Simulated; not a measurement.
# Barriers and T(E) in SiC/NbB2, part 6 of 6

Wanted: barrier heights, local density of states and T(E) for SiC/NbB2. The semiconductor is SiC zinc blende(111), undoped, with its far face capped by hydrogen, and the metal is NbB2 AlB2(0001), in direct contact. After relaxation the nearest pair at the metal is Nb–Si at 2.99 Å, at a slant. The common net has a side of 3.097 Å, which strains the semiconductor by +0.0 % and the metal by -0.4 %, against typed lattice constants near PBE's. The first steps treat the bulk crystals alone.

PBE DFT, plane waves, PAW files (the session's first sound run).

So far, potential step in the lower lead (meV): step 5 (the contact's transmission, atomic planes in the barrier 6 …) 0.6.

## Step 9: The first cell with another functional, cutoff 500 eV

This step: r2SCAN DFT, plane waves, PAW files; ballistic transmission by layer matching between semi-infinite leads.

System of this step: SiC/NbB2. The cell holds 49 atoms: 13 C, 13 Si, 8 Nb, 14 B and 1 H. Cell: a = 3.097 Å, b = 3.097 Å, c = 85.820 Å, α = 90.0°, β = 90.0°, γ = 120.0°. Regions: left electrode, 20 atoms (10 C and 10 Si); barrier, 6 atoms (3 C and 3 Si); right electrode, 22 atoms (8 Nb and 14 B). Vacuum lies along c.

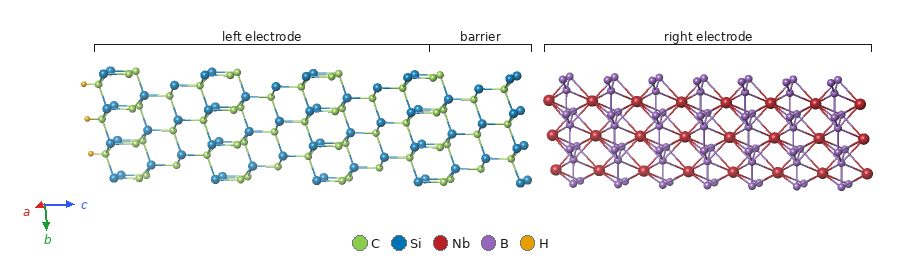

The cell of this step (carbon green, silicon blue, niobium red, boron purple, hydrogen orange). Bonds to atoms that aren't drawn are left out. 1×3×1 cells are drawn. Some periodic images of atoms are drawn too.

r2SCAN opens the gap somewhat, so the first cell is run again with it to see how the barriers share the change.

Input file input.yaml:

```yaml
crystal:
  lattice:
    - [3.097, 0.0, 0.0]
    - [-1.5485, 2.6820806755, 0.0]
    - [0.0, 0.0, 85.8203772557]
  atoms:
    - { symbol: C, position: [0.66666667, 0.33333333, 0.1759488886] }
    - { symbol: Si, position: [0.0, 0.0, 0.183314381] }
    - { symbol: C, position: [0.0, 0.0, 0.2054135975] }
    - { symbol: Si, position: [0.33333333, 0.66666667, 0.2127790899] }
    - { symbol: C, position: [0.33333333, 0.66666667, 0.2348783064] }
    - { symbol: Si, position: [0.66666667, 0.33333333, 0.2422437987] }
    - { symbol: C, position: [0.66666667, 0.33333333, 0.2643430152] }
    - { symbol: Si, position: [0.0, 0.0, 0.2717085076] }
    - { symbol: C, position: [0.0, 0.0, 0.2938077241] }
    - { symbol: Si, position: [0.33333333, 0.66666667, 0.3011732165] }
    - { symbol: C, position: [0.33333333, 0.66666667, 0.323272433] }
    - { symbol: Si, position: [0.66666667, 0.33333333, 0.3306379253] }
    - { symbol: C, position: [0.66666667, 0.33333333, 0.3527371418] }
    - { symbol: Si, position: [0.0, 0.0, 0.3601026342] }
    - { symbol: C, position: [0.0, 0.0, 0.3822018507] }
    - { symbol: Si, position: [0.33333333, 0.66666667, 0.3895673431] }
    - { symbol: C, position: [0.33333333, 0.66666667, 0.4116665596] }
    - { symbol: Si, position: [0.66666667, 0.33333333, 0.4190320519] }
    - { symbol: C, position: [0.66666667, 0.33333333, 0.4411253449] }
    - { symbol: Si, position: [0.0, 0.0, 0.4484878138] }
    - { symbol: C, position: [0.0, 0.0, 0.4705870133] }
    - { symbol: Si, position: [0.33333333, 0.66666667, 0.4779493601] }
    - { symbol: C, position: [0.33333333, 0.66666667, 0.5000637638] }
    - { symbol: Si, position: [0.66666667, 0.33333333, 0.5073963452] }
    - { symbol: C, position: [0.66666667, 0.33333333, 0.5295484276] }
    - { symbol: Si, position: [0.0, 0.0, 0.5376121633] }
    - { symbol: Nb, position: [0.33333333, 0.66666667, 0.5655034012] }
    - { symbol: B, position: [0.66666667, 0.33333333, 0.5837844281] }
    - { symbol: B, position: [0.0, 0.0, 0.5835882462] }
    - { symbol: Nb, position: [0.33333333, 0.66666667, 0.6032454879] }
    - { symbol: B, position: [0.66666667, 0.33333333, 0.6227140789] }
    - { symbol: B, position: [0.0, 0.0, 0.6227140789] }
    - { symbol: Nb, position: [0.33333333, 0.66666667, 0.6421826699] }
    - { symbol: B, position: [0.66666667, 0.33333333, 0.6616512609] }
    - { symbol: B, position: [0.0, 0.0, 0.6616512609] }
    - { symbol: Nb, position: [0.33333333, 0.66666667, 0.681119852] }
    - { symbol: B, position: [0.66666667, 0.33333333, 0.700588443] }
    - { symbol: B, position: [0.0, 0.0, 0.700588443] }
    - { symbol: Nb, position: [0.33333333, 0.66666667, 0.720057034] }
    - { symbol: B, position: [0.66666667, 0.33333333, 0.739525625] }
    - { symbol: B, position: [0.0, 0.0, 0.739525625] }
    - { symbol: Nb, position: [0.33333333, 0.66666667, 0.758994216] }
    - { symbol: B, position: [0.66666667, 0.33333333, 0.778462807] }
    - { symbol: B, position: [0.0, 0.0, 0.778462807] }
    - { symbol: Nb, position: [0.33333333, 0.66666667, 0.797931398] }
    - { symbol: B, position: [0.66666667, 0.33333333, 0.8173999891] }
    - { symbol: B, position: [0.0, 0.0, 0.8173999891] }
    - { symbol: Nb, position: [0.33333333, 0.66666667, 0.8368685801] }
    - { symbol: H, position: [0.66666667, 0.33333333, 0.1631314199] }
kpoints:
  mp_grid: { grid: [12, 12, 1] }
scf:
  occupations: { method: fermi_dirac, width: 0.1 }
  max_iter: 150
hamiltonian:
  xc: r2scan
efield:
  axis: 3
  dipole_correction: true
output:
  transmission:
    kmesh: [18, 18]
    e_range: [-2.5, 2.5]
    de: 0.05
    leads: [[8, 10], [36, 39]]
  dos: { projected: true, e_range: [-6, 5], de: 0.05 }
  write_potential: true
  write_density: true
  volumetric_format: npy
```

Command:

```console
dft run input.yaml --threads 4 --pin off --max-ram 12288MiB --backend cpu --events-out ev --progress --plain --runs-dir out
```

Numbers of over 12 decimals in the logs are rounded to 6 here.

Output:

```text
[...]
Crystal: 49 atoms, lattice volume = 712.859 Å³
Basis set: ecut = 500 eV, 18205 PW (Γ), exchange–correlation on 96×96×2560 points (64 copies of the dense FFT grid, shifted against one another)
Bands: 175, of which v1, the nominal top of the filled ones, is band 126 counted from 1 (125 counted from 0)
Symmetry: 6 space group operations
[...]
k-points: 19 of 144 (time reversal used)
[...]
SCF iter   1: F=—  HF=-50317.392726 eV  |F-HF|=—  |Δ(HF+E_count)|=         —  Δρ=7.22e-3  dr2=1.70e1  dr2_τ=4.32e0  ethr=1.77e-3  p=-0.101 e·Å  D=-2.57e-2 V/Å  ΔV_dip=2.20 eV  dr2_dipole=4.36e0  V_vac-E_F(+/−)=4.58/2.38 eV  ⟨swp⟩=10.7  Hψ=19560  notcnv=0  defer=246
[...]
SCF iter  31: F=-50318.076848 eV  HF=-50318.076848 eV  |F-HF|=1.99e-8  |Δ(HF+E_count)|=   6.93e-9  Δρ=4.56e-7  dr2=2.02e-8  dr2_τ=1.59e-10  ethr=6.55e-12  p=-0.058 e·Å  D=-1.47e-2 V/Å  ΔV_dip=1.26 eV  dr2_dipole=3.00e-10  V_vac-E_F(+/−)=4.64/3.38 eV  ⟨swp⟩=13.0  Hψ=6975  notcnv=0
SCF 1 converged in 31 iterations: F = -50318.076848 eV  dr2 = 2.02e-8
[...]
transmission: 194 of 1924 steps passed
transmission: 386 of 1924 steps passed
[...]
transmission: 1924 of 1924 steps passed
[...]
SCF converged after 31 iterations
an eigenvalue changed by more than its tolerance at an iteration that met the thresholds in force, so the SCF went on 2 times, its first undamped step at iteration 25: the last check found none over its tolerance
Free energy (F): -50318.076848 eV
[...]
Internal energy: -50317.764649 eV  (E = F + TS)
E sigma→0 (E₀):  -50317.920749 eV
Entropy (-TS):   -0.312199 eV (-6.371 meV/atom)
Fermi energy:    8.157478 eV
Dipole field:    D = -0.014666 V/Å  (p = -0.057777 e·Å, saw-weighted, corrected)
Work function:   Φ+ = 4.6407 eV   Φ− = 3.3821 eV
[...]
--- Band table (eV; the first three rows and the last of 19) ---
  k-point 0: bands = [... 122 lower, 7.2099, 7.2099, 7.3379, 7.5077, 7.5488, 7.5488, 7.7002, 7.7002, ... 45 higher]
  k-point 1: bands = [... 122 lower, 7.2206, 7.3263, 7.3908, 7.3978, 7.6500, 7.8467, 7.9589, 8.0327, ... 45 higher]
  k-point 2: bands = [... 122 lower, 7.5216, 7.5501, 7.6794, 7.8838, 8.0308, 8.1104, 8.1638, 8.1814, ... 45 higher]
  k-point 18: bands = [... 122 lower, 7.4268, 8.3625, 8.3910, 8.8749, 8.9675, 8.9732, 9.4544, 9.5118, ... 45 higher]
--- Transmission ---
  basis      : 85 plane waves across, 52 finite elements along
  points     : 37, standing for a mesh of 18 x 18
[...]
channels       : 0.000000e0 a spin
[...]
slowest decay  : 0.2072 /Å at (0.5000, 0.0000)
[...]
channels       : 1.342593e0 a spin
[...]
slowest decay  : 0.1008 /Å at (0.2778, 0.0000)
  junction   : crystal 0 to crystal 1, 31.54 to 58.71 Å
    transmission   : 0.000000e0 a spin
[...]
```

Elapsed: 7 min, on 4 threads of AMD EPYC 7R13 (Zen 3), shared host; peak memory 6.3 GiB.

This step gave:

| Quantity | Value |
| --- | --- |
| free energy | -50318.0768 eV |
| Fermi energy | 8.157 eV |
| channels of the upper lead | 1.343 |
| potential step in the lower lead | 0.5 meV |
| potential step in the upper lead | 12.2 meV |
| work function, upper face | 4.641 eV |
| work function, lower face | 3.382 eV |
| dipole moment | -0.05778 e·Å |
| dipole field | -0.01467 V/Å |

One spin. Table of transmission, zone mean by energy, zero at the Fermi level:

```
energy (eV)  transmission, zone mean
    -2.5000                    0.174
    -2.2500                   0.0612
    -2.0000                   0.0554
    -1.7500                   0.0280
    -1.5000                   0.0672
    -1.2500                   0.0418
    -1.0000                        0
    -0.7500                        0
    -0.5000                        0
    -0.2500                        0
     0.0000                        0
     0.2500                        0
     0.5000                        0
     0.7500                  0.00106
     1.0000                  0.00939
     1.2500                   0.0154
     1.5000                   0.0410
     1.7000                   0.0614
     1.7500                   0.0607
     2.0000                   0.0484
     2.2500                   0.0336
     2.5000                    0.223
```

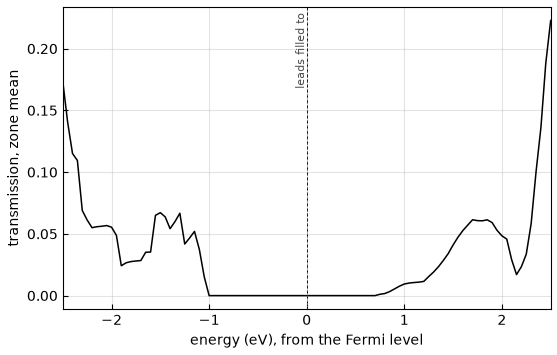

Transmission, zone mean against energy.

One spin. The open channels, zone mean by energy, zero at the Fermi level:

```csv
energy (eV),lower lead,upper lead
-2.5000,1.41,0.528
-2.2500,1.30,0.269
-2.0000,0.972,0.188
-1.7500,0.620,0.25
-1.5000,0.435,0.472
-1.2500,0.213,0.602
-1.0000,0,0.830
-0.7500,0,0.904
-0.5000,0,0.997
-0.2500,0,1.16
0.0000,0,1.34
0.2500,0,1.58
0.5000,0,1.76
0.7500,0.00926,2.03
1.0000,0.0648,2.00
1.2500,0.120,1.93
1.5000,0.176,1.87
1.7500,0.213,1.78
2.0000,0.306,1.93
2.2500,0.343,1.66
2.5000,0.472,1.94
```

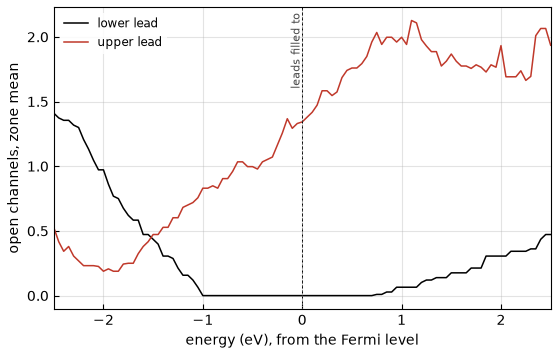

Open channels, zone mean against energy.

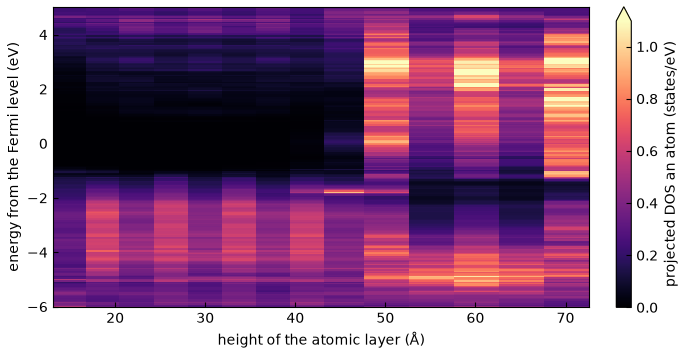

Projected DOS an atom over height of the atomic layer and energy from the Fermi level. Layers: H C Si C Si C Si C Si C Si C Si C Si C Si C Si C Si C Si C Si C Si Nb B2 Nb B2 Nb B2 Nb B2 Nb B2 Nb B2 Nb B2 Nb; projections on atoms miss part of the total, and the computed bands can run out at the top of the range; a column is the mean of 3 neighbouring layers, the last of those left over.

The semiconductor's channels close between -1.05 and +0.75 eV. In the worse lead the potential repeats within 12 meV, which the program lets pass.

## Step 10: The same cell, other settings

This step: PBE DFT, plane waves, PAW files; ballistic transmission by layer matching between semi-infinite leads; changed: output.transmission.kmesh = [9, 9], output.transmission.e_range = [0, 2], output.transmission.de = 0.02.

This run repeats an earlier one, its twin (the mis run, 6 atomic planes between the electrodes), with three settings changed (output.transmission.kmesh, output.transmission.e_range, output.transmission.de; files written aside). It is meant to test whether the mesh across the current is converged and what the energy window and step decide. Where the input is shown as a difference, that is against the step before, not the twin.

input.yaml: that of step 9 with these lines changed.

```diff
@@ -61,3 +61,3 @@
 hamiltonian:
-  xc: r2scan
+  xc: pbe
 efield:
@@ -67,5 +67,5 @@
   transmission:
-    kmesh: [18, 18]
-    e_range: [-2.5, 2.5]
-    de: 0.05
+    kmesh: [9, 9]
+    e_range: [0, 2]
+    de: 0.02
     leads: [[8, 10], [36, 39]]
```

Output:

```text
[...]
Crystal: 49 atoms, lattice volume = 712.859 Å³
Basis set: ecut = 420 eV, 13859 PW (Γ)
Bands: 175, of which v1, the nominal top of the filled ones, is band 126 counted from 1 (125 counted from 0)
Symmetry: 6 space group operations
[...]
k-points: 19 of 144 (time reversal used)
[...]
SCF iter   1: F=—  HF=-50163.908277 eV  |F-HF|=—  |Δ(HF+E_count)|=         —  Δρ=4.86e-3  dr2=1.50e1  ethr=1.77e-3  p=-0.101 e·Å  D=-2.57e-2 V/Å  ΔV_dip=2.20 eV  dr2_dipole=4.45e0  V_vac-E_F(+/−)=4.71/2.51 eV  ⟨swp⟩=11.4  Hψ=19411  notcnv=0  defer=199
[...]
SCF iter  19: F=-50163.788503 eV  HF=-50163.788503 eV  |F-HF|=8.22e-8  |Δ(HF+E_count)|=   2.77e-8  Δρ=1.41e-6  dr2=7.15e-8  ethr=3.98e-11  p=-0.056 e·Å  D=-1.41e-2 V/Å  ΔV_dip=1.21 eV  dr2_dipole=2.44e-8  V_vac-E_F(+/−)=4.60/3.39 eV  ⟨swp⟩=31.6  Hψ=18114  notcnv=0
SCF 1 converged in 19 iterations: F = -50163.788503 eV  dr2 = 7.15e-8
[...]
transmission: 60 of 600 steps passed
transmission: 120 of 600 steps passed
[...]
transmission: 600 of 600 steps passed
[...]
SCF converged after 19 iterations
Free energy (F): -50163.788503 eV
[...]
Internal energy: -50163.455534 eV  (E = F + TS)
E sigma→0 (E₀):  -50163.622019 eV
Entropy (-TS):   -0.332969 eV (-6.795 meV/atom)
Fermi energy:    8.103094 eV
Dipole field:    D = -0.014252 V/Å  (p = -0.056146 e·Å, saw-weighted, corrected)
Work function:   Φ+ = 4.6067 eV   Φ− = 3.3836 eV
[...]
--- Band table (eV; the first three rows and the last of 19) ---
  k-point 0: bands = [... 122 lower, 7.3180, 7.3361, 7.3361, 7.5395, 7.5395, 7.5769, 7.6596, 7.6596, ... 45 higher]
  k-point 1: bands = [... 122 lower, 7.3063, 7.3196, 7.3791, 7.3917, 7.6225, 7.8091, 7.9193, 7.9768, ... 45 higher]
  k-point 2: bands = [... 122 lower, 7.5033, 7.5307, 7.6515, 7.8462, 7.9800, 8.0647, 8.0956, 8.1032, ... 45 higher]
  k-point 18: bands = [... 122 lower, 7.4385, 8.3163, 8.3422, 8.7989, 8.8418, 8.8898, 9.3029, 9.3966, ... 45 higher]
--- Transmission ---
  basis      : 73 plane waves across, 50 finite elements along
  points     : 12, standing for a mesh of 9 x 9
[...]
channels       : 0.000000e0 a spin
[...]
slowest decay  : 0.1960 /Å at (0.0000, 0.0000)
[...]
channels       : 1.246914e0 a spin
[...]
slowest decay  : 0.0357 /Å at (0.3333, 0.3333)
  junction   : crystal 0 to crystal 1, 31.54 to 58.71 Å
    transmission   : 0.000000e0 a spin
[...]
```

The job ended after 2.8 min (4 threads; peak memory 4.2 GiB).

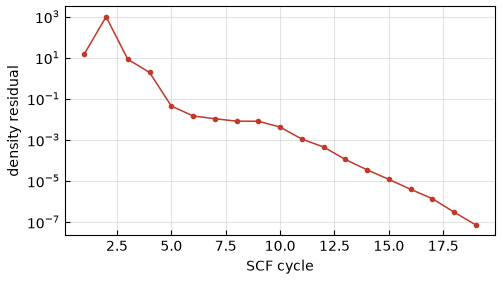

Residual by cycle in this run.

The run finished with changed settings (output.transmission.kmesh = [9, 9], output.transmission.e_range = [0, 2] and output.transmission.de = 0.02); it serves as a test.

The mean transmission between +0.00 and +2.00 eV (each run's own grid, so a coarse step samples sharp features differently) is 0.0236 against 0.0219 in the twin: a change of +8 %, at 0.59 times the CPU time.

Side by side:

| quantity | this run | sound run | difference |
| --- | --- | --- | --- |
| channels of the upper lead | 1.2469 | 1.3302 | -0.0833 |

The two runs differ clearly in the channels of the upper lead: 1.25 against 1.33.

## Step 11: Summary of results

```json
{
  "valence edge of the semiconductor lead against the Fermi level, 6 planes": "-0.85 eV",
  "conduction edge of the semiconductor lead against the Fermi level, 6 planes": "+0.60 eV",
  "valence edge of the semiconductor lead against the Fermi level, 10 planes": "-0.90 eV",
  "conduction edge of the semiconductor lead against the Fermi level, 10 planes": "+0.55 eV",
  "valence edge of the semiconductor lead against the Fermi level, 14 planes": "-0.95 eV",
  "conduction edge of the semiconductor lead against the Fermi level, 14 planes": "+0.50 eV",
  "valence edge of the semiconductor lead against the Fermi level, r2SCAN": "-1.05 eV",
  "conduction edge of the semiconductor lead against the Fermi level, r2SCAN": "+0.75 eV"
}
```

**Reading.** The metal's Fermi level lies in the gap of the semiconductor, 0.60 eV under the first conduction channel and 0.85 eV over the last valence one, as read in the lead, away from the contact; bands can bend on the way there. The edges are read from the typed mesh and energy grid, to 0.05 eV at best. Adding 8 atomic planes to the layer under the metal moves the conduction edge by -0.10 eV. The added planes are copies of a relaxed pair, not bulk, so this is no clean test of a field. r2SCAN moves the edges to -1.05 and +0.75 eV, 1.80 eV apart on the grid against 1.45 eV. The semiconductor is undoped and only a few nanometres thick, with its far face capped by hydrogen. A semilocal functional narrows gaps, and the two barriers add up to the gap, so their sum is too small. No spin-orbit coupling, phonons, disorder or image charges enter; the interfaces are ordered, one cell wide and lattice-matched by strain. Semilocal gaps are too small, which can bring a band edge of the barrier nearer to the Fermi level than it is.

[Logs are printed without paths, hosts, clocks, repeated set-up lines and the standing remarks that a program may print on its own settings, such as how far it seeks lower states.]

[Hosts, paths, dates, database ids (printed as entryN), source tags and the programs' standing remarks are cut or masked in the printed files.]
